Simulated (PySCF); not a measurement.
# Saddle-point search of C5H7FSi

- system: C5H7FSi
- method: PBE0-D3(BJ)/def2-SVP saddle search from the GFN2-xTB point and Hessian, gas phase (PySCF 2.14.0)

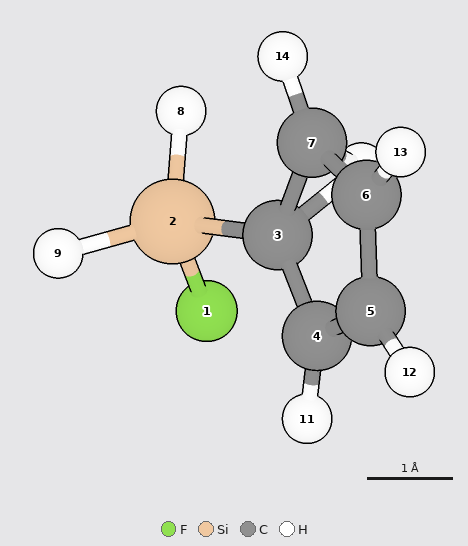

**Figure 1.** The input geometry (ball-and-stick view, seen at a tilt; atoms are numbered from 1 in the order of the input).

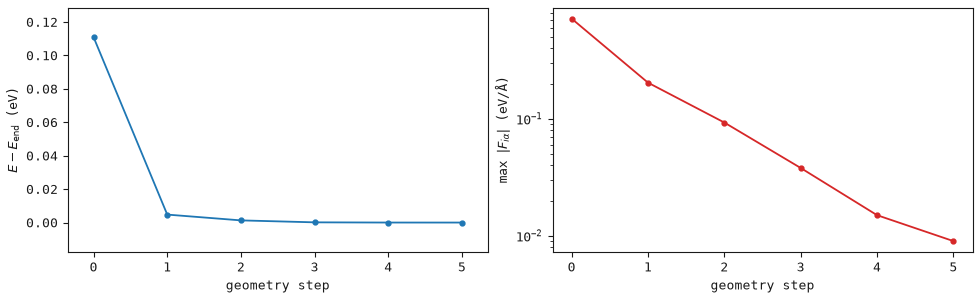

**Figure 2.** Progress of the saddle-point search, step by step (steps are counted from 0).

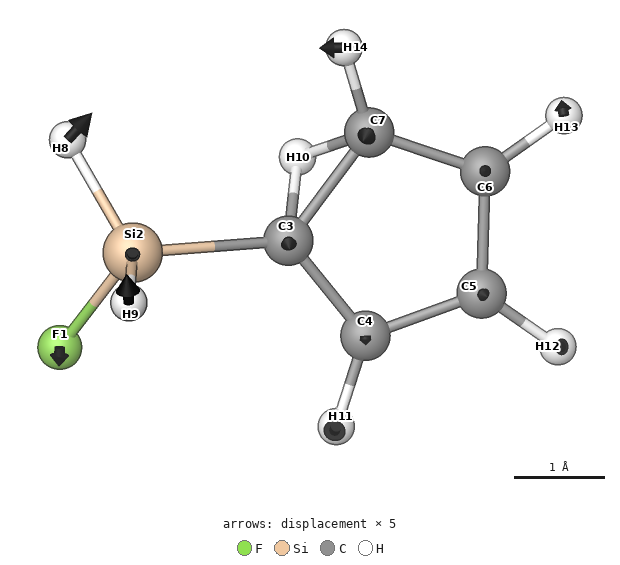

**Figure 3.** The starting structure with the displacements as black arrows, magnified 5 times (ball-and-stick view, seen at a tilt). The two geometries are laid on each other by the best rigid fit. The largest move after the best rigid fit is that of H8, 0.082 Å. Largest moves by element: H 0.082 Å, F 0.046 Å, C 0.045 Å, Si 0.030 Å. Among the contacts that change: Si2–H9 1.454 → 1.488 Å, Si2–H8 1.459 → 1.491 Å, C3–H10 1.279 → 1.305 Å, C7–H10 1.281 → 1.305 Å. Among the angles that change: F1–Si2–H8 104.6° → 109.0°, H8–Si2–H9 114.6° → 110.7°, H10–C7–H14 109.1° → 106.3°. Over 5 geometry steps the energy falls by 0.111 eV. Largest force component: 0.72 eV/Å at the start, 0.009 eV/Å at the end. (Atoms are counted from 1 in the order of the input.)

The input that produced these results follows, with the program's output.

**The input**
```
{"job": {"xc": "PBE0", "basis": "def2-SVP", "kind": "refine"}, "charge": 0, "multiplicity": 1}
F      2.839769    -1.375112    -0.017083
Si     2.192467     0.099779     0.061117
C      0.336227    -0.089416     0.066822
C     -0.444592    -0.900058    -0.784684
C     -1.769759    -0.519834    -0.706586
C     -1.900581     0.554523     0.169075
C     -0.648787     0.859667     0.696587
H      2.668793     0.642402     1.328362
H      2.693068     0.788477    -1.118059
H     -0.134112    -0.172918     1.253002
H     -0.050459    -1.699093    -1.384898
H     -2.581157    -0.982377    -1.239295
H     -2.817383     1.060150     0.411178
H     -0.383493     1.733809     1.264463
```

The first line tells a small driver script what to run in PySCF; the rest is the geometry in Å.

Command:
```bash
OMP_NUM_THREADS=1 python <driver script> task.json out
```

**The program's output**
```
step      E/eV     max force
  0    -15872.69897   0.9552
  1    -15872.80515   0.2561
  2    -15872.80862   0.1070
  3    -15872.80979   0.0443
  4    -15872.80991   0.0172
  5    -15872.80992   0.0095
```

**Trajectory as extended XYZ (Å, eV, eV/Å), 6 frames, from step=0 to step=5**
```
14
Properties=species:S:1:pos:R:3:forces:R:3 step=0 energy=-15872.69897
F     2.8398   -1.3751   -0.0171    0.2110  -0.6550  -0.1380
Si    2.1925    0.0998    0.0611   -0.7200  -0.6040   0.1710
C     0.3362   -0.0894    0.0668    0.3540   0.6570  -0.0950
C    -0.4446   -0.9001   -0.7847    0.3450  -0.0450   0.0980
C    -1.7698   -0.5198   -0.7066   -0.1060   0.2590  -0.1410
C    -1.9006    0.5545    0.1691   -0.0790  -0.1110   0.0710
C    -0.6488    0.8597    0.6966    0.2800   0.0020  -0.5670
H     2.6688    0.6424    1.3284    0.0770   0.5430   0.4650
H     2.6931    0.7885   -1.1181    0.1280   0.5150  -0.4600
H    -0.1341   -0.1729    1.2530    0.0070  -0.3390   0.4770
H    -0.0505   -1.6991   -1.3849    0.2140  -0.5140  -0.2550
H    -2.5812   -0.9824   -1.2393   -0.4530  -0.3100  -0.2520
H    -2.8174    1.0602    0.4112   -0.4790   0.2580   0.2100
H    -0.3835    1.7338    1.2645    0.2220   0.3440   0.4150
14
Properties=species:S:1:pos:R:3:forces:R:3 step=1 energy=-15872.80515
F     2.8458   -1.4175   -0.0723    0.0310  -0.0250   0.0260
Si    2.1908    0.0619    0.0724   -0.2040   0.1300  -0.0840
C     0.3422   -0.0906    0.0483    0.0850   0.0320   0.0880
C    -0.4442   -0.9192   -0.7881    0.1320  -0.0700  -0.0610
C    -1.7731   -0.5120   -0.7216   -0.0830  -0.0150  -0.0550
C    -1.8937    0.5683    0.1578   -0.0920   0.0520  -0.0020
C    -0.6249    0.8710    0.6658    0.1720  -0.0050   0.0310
H     2.6193    0.6908    1.3492    0.0400  -0.0420   0.1020
H     2.6812    0.8756   -1.0704    0.0320  -0.0230  -0.0570
H    -0.1348   -0.1853    1.2619   -0.0050   0.0160  -0.0420
H    -0.0581   -1.7610   -1.3588    0.0320  -0.0730  -0.0200
H    -2.6019   -0.9955   -1.2354   -0.0810  -0.0550  -0.0360
H    -2.8132    1.0827    0.4238   -0.0870   0.0400   0.0510
H    -0.3353    1.7308    1.2675    0.0260   0.0390   0.0610
14
Properties=species:S:1:pos:R:3:forces:R:3 step=2 energy=-15872.80862
F     2.8601   -1.3959   -0.0609   -0.0090   0.0190  -0.0100
Si    2.1842    0.0789    0.0685    0.0200  -0.0930   0.0490
C     0.3429   -0.0973    0.0346    0.0100   0.0240  -0.0090
C    -0.4493   -0.9267   -0.7985    0.0150  -0.0180  -0.0070
C    -1.7800   -0.5109   -0.7243   -0.0180  -0.0180  -0.0080
C    -1.8909    0.5750    0.1550   -0.0040   0.0090   0.0150
C    -0.6132    0.8705    0.6566   -0.0210   0.0240   0.0040
H     2.5921    0.6808    1.3706    0.0030   0.0180  -0.0170
H     2.6968    0.8855   -1.0704   -0.0110   0.0190  -0.0180
H    -0.1339   -0.1896    1.2455    0.0140  -0.0040   0.0060
H    -0.0706   -1.7846   -1.3562   -0.0090   0.0470   0.0090
H    -2.6182   -0.9986   -1.2260    0.0160   0.0080   0.0120
H    -2.8089    1.0899    0.4383    0.0120  -0.0150  -0.0090
H    -0.3111    1.7232    1.2671   -0.0180  -0.0190  -0.0160
14
Properties=species:S:1:pos:R:3:forces:R:3 step=3 energy=-15872.80979
F     2.8424   -1.4124   -0.0509   -0.0030   0.0020  -0.0060
Si    2.1872    0.0719    0.0684   -0.0170  -0.0240   0.0210
C     0.3429   -0.0818    0.0396    0.0120  -0.0120   0.0110
C    -0.4416   -0.9140   -0.7982    0.0210  -0.0090  -0.0160
C    -1.7753   -0.5104   -0.7255   -0.0300  -0.0210  -0.0090
C    -1.8969    0.5693    0.1591   -0.0210   0.0230   0.0050
C    -0.6230    0.8750    0.6630    0.0110   0.0200   0.0380
H     2.6163    0.6856    1.3572   -0.0010   0.0100  -0.0020
H     2.6958    0.8587   -1.0858    0.0090   0.0190  -0.0180
H    -0.1337   -0.1837    1.2514    0.0020   0.0120  -0.0230
H    -0.0534   -1.7611   -1.3637    0.0000   0.0060   0.0030
H    -2.6080   -1.0022   -1.2320    0.0100   0.0050   0.0070
H    -2.8201    1.0759    0.4403    0.0110  -0.0100   0.0010
H    -0.3327    1.7290    1.2771   -0.0030  -0.0200  -0.0130
14
Properties=species:S:1:pos:R:3:forces:R:3 step=4 energy=-15872.80991
F     2.8416   -1.4133   -0.0464    0.0060  -0.0050  -0.0020
Si    2.1870    0.0711    0.0691   -0.0060   0.0150   0.0060
C     0.3431   -0.0824    0.0374    0.0030   0.0050  -0.0060
C    -0.4422   -0.9135   -0.8007   -0.0030   0.0030   0.0040
C    -1.7764   -0.5108   -0.7250    0.0010   0.0040  -0.0010
C    -1.8966    0.5695    0.1600    0.0010  -0.0040   0.0030
C    -0.6219    0.8745    0.6631   -0.0040   0.0000  -0.0070
H     2.6115    0.6915    1.3569   -0.0010  -0.0050  -0.0060
H     2.6998    0.8578   -1.0849   -0.0010   0.0010  -0.0050
H    -0.1323   -0.1844    1.2473    0.0000  -0.0060   0.0090
H    -0.0546   -1.7601   -1.3669    0.0020  -0.0030  -0.0030
H    -2.6096   -1.0021   -1.2301   -0.0010  -0.0020   0.0010
H    -2.8193    1.0747    0.4435    0.0010  -0.0020   0.0020
H    -0.3301    1.7276    1.2766    0.0010  -0.0010   0.0050
14
Properties=species:S:1:pos:R:3:forces:R:3 step=5 energy=-15872.80992
F     2.8433   -1.4126   -0.0427   -0.0010   0.0030  -0.0020
Si    2.1868    0.0717    0.0690    0.0020  -0.0030   0.0000
C     0.3431   -0.0822    0.0366   -0.0010  -0.0040   0.0050
C    -0.4424   -0.9130   -0.8015    0.0010   0.0000  -0.0030
C    -1.7765   -0.5101   -0.7255   -0.0010  -0.0020   0.0020
C    -1.8966    0.5694    0.1604   -0.0010   0.0010   0.0000
C    -0.6218    0.8741    0.6632    0.0030   0.0000   0.0090
H     2.6103    0.6934    1.3562    0.0000   0.0020  -0.0030
H     2.6996    0.8552   -1.0871   -0.0010   0.0040  -0.0020
H    -0.1322   -0.1857    1.2475    0.0010   0.0040  -0.0070
H    -0.0550   -1.7596   -1.3680    0.0000   0.0020  -0.0010
H    -2.6099   -1.0014   -1.2304    0.0000   0.0000   0.0000
H    -2.8191    1.0747    0.4444    0.0000  -0.0020   0.0030
H    -0.3295    1.7262    1.2780   -0.0020  -0.0030  -0.0010
```

**Results in brief**

```json
{"quantity": "outcome", "value": "converged"}
{"quantity": "total energy", "value": "−583.315010 hartree"}
{"quantity": "hardware", "value": "1 CPU thread, shared host"}
{"quantity": "wall time", "value": "62 s"}
{"quantity": "peak memory", "value": "0.6 GiB"}
```

Hardware used: one thread of Arm Neoverse V1. The machine was shared with other jobs.
